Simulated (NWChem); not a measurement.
**Run report: C3H9FSi, energy and gradient calculation**

The run: energy and gradient calculation of C3H9FSi, SMILES C[Si](C)(C)F. Method and program: HF/def2-SVP, RHF (NWChem 7.3.0).

The geometry comes from this level: PBE0-D4/def2-TZVP.

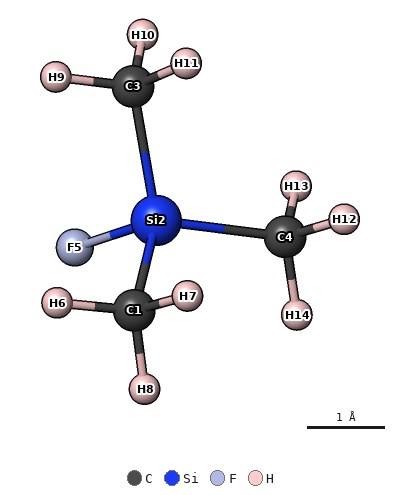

*The structure as given in the input (ball-and-stick view, seen at a tilt; atoms are numbered from 1 in the order of the input).*

**Input**
```python
from ase.io import read
from ase.calculators.nwchem import NWChem

molecule = read('run.xyz')

calc = NWChem(
    label='run',
    theory='scf',
    memory='2200 mb',
    basis='def2-SVP',
    basispar='spherical bse',
    scf={'nopen': '0', 'rhf': None, 'thresh': '1e-08', 'maxiter': '80'},
)
molecule.calc = calc

forces = molecule.get_forces()
e = molecule.get_potential_energy()
print(f"E = {e:.6f} eV")
print("forces (eV/A):")
for s, f in zip(molecule.symbols, forces):
    print(f"{s:2s} {f[0]:10.5f} {f[1]:10.5f} {f[2]:10.5f}")
print("dipole (e A):", molecule.get_dipole_moment().round(4))
```

**File run.xyz**
```
14

C     -1.684200     0.556400     0.162000
Si     0.117800     0.334500    -0.244100
C      1.174300     0.370800     1.286800
C      0.410000    -1.208700    -1.241400
F      0.559500     1.586900    -1.160100
H     -1.852300     1.488800     0.706600
H     -2.046200    -0.266300     0.785200
H     -2.291400     0.581600    -0.746200
H      1.031400     1.301900     1.840900
H      2.234400     0.287200     1.034700
H      0.921300    -0.458600     1.953300
H      0.129900    -2.098800    -0.670900
H      1.463100    -1.304700    -1.517200
H     -0.180400    -1.200000    -2.160900
```

**File run.nwi**
```
title "run"

permanent_dir run

scratch_dir run

start run

geometry units angstrom nocenter noautosym noautoz
  C  -1.6841999999999999e+00 5.5640000000000001e-01 1.6200000000000001e-01
  Si 1.1780000000000000e-01 3.3450000000000002e-01 -2.4410000000000001e-01
  C  1.1742999999999999e+00 3.7080000000000002e-01 1.2867999999999999e+00
  C  4.0999999999999998e-01 -1.2087000000000001e+00 -1.2414000000000001e+00
  F  5.5950000000000000e-01 1.5869000000000000e+00 -1.1600999999999999e+00
  H  -1.8523000000000001e+00 1.4887999999999999e+00 7.0660000000000001e-01
  H  -2.0461999999999998e+00 -2.6629999999999998e-01 7.8520000000000001e-01
  H  -2.2913999999999999e+00 5.8160000000000001e-01 -7.4619999999999997e-01
  H  1.0314000000000001e+00 1.3019000000000001e+00 1.8409000000000000e+00
  H  2.2343999999999999e+00 2.8720000000000001e-01 1.0347000000000000e+00
  H  9.2130000000000001e-01 -4.5860000000000001e-01 1.9533000000000000e+00
  H  1.2989999999999999e-01 -2.0988000000000002e+00 -6.7090000000000005e-01
  H  1.4631000000000001e+00 -1.3047000000000000e+00 -1.5172000000000001e+00
  H  -1.8040000000000000e-01 -1.2000000000000000e+00 -2.1608999999999998e+00
end

memory 2200 mb

basis spherical bse noprint
   * library def2-SVP
end

scf
  nopen 0
  rhf
  thresh 1e-08
  maxiter 80
end

task scf gradient
```

Run as:
```bash
export ASE_NWCHEM_COMMAND="nwchem PREFIX.nwi > PREFIX.nwo"
python run.py
```

**Output**
```
E = -13797.816734 eV
forces (eV/A):
C    -0.23762    0.03672    0.05034
Si   -0.08330   -0.23387    0.16949
C     0.14686    0.01579    0.20049
C     0.04412   -0.19808   -0.13771
F     0.13421    0.38037   -0.27814
H    -0.02088   -0.00530   -0.00905
H    -0.01538    0.01589   -0.00555
H    -0.01388    0.01028    0.01548
H     0.02088   -0.01034    0.00561
H    -0.00237    0.00956    0.02191
H     0.01610    0.01219    0.00802
H     0.00746   -0.00442   -0.02088
H    -0.01250   -0.01342   -0.01471
H     0.01635   -0.01538   -0.00525
dipole (e A): [-0.1129 -0.3202  0.2343]
```

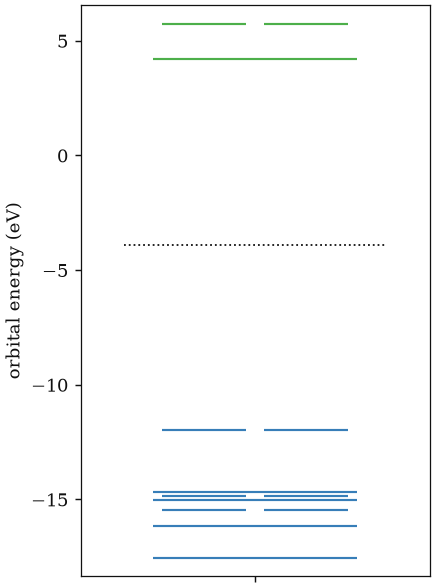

*Orbital energies near the frontier; the dotted line parts filled from empty levels, and levels within 0.02 eV of each other stand side by side.*

Highest filled −11.97 eV, lowest empty 4.21 eV, 16.18 eV apart.

**Key numbers**

| quantity | value |
| --- | --- |
| outcome | converged |
| total energy | −507.060417 hartree |
| basis functions | 119 |
| largest force | 0.490 eV/Å |
| HOMO | −11.97 eV |
| LUMO | 4.21 eV |
| dipole moment | 1.98 D |
| hardware | 1 thread of Intel Xeon @ 2.50GHz (Skylake/Cascade Lake), 16 GiB of memory available, shared host |
| wall time | 50 s |
| peak memory | 0.1 GiB |
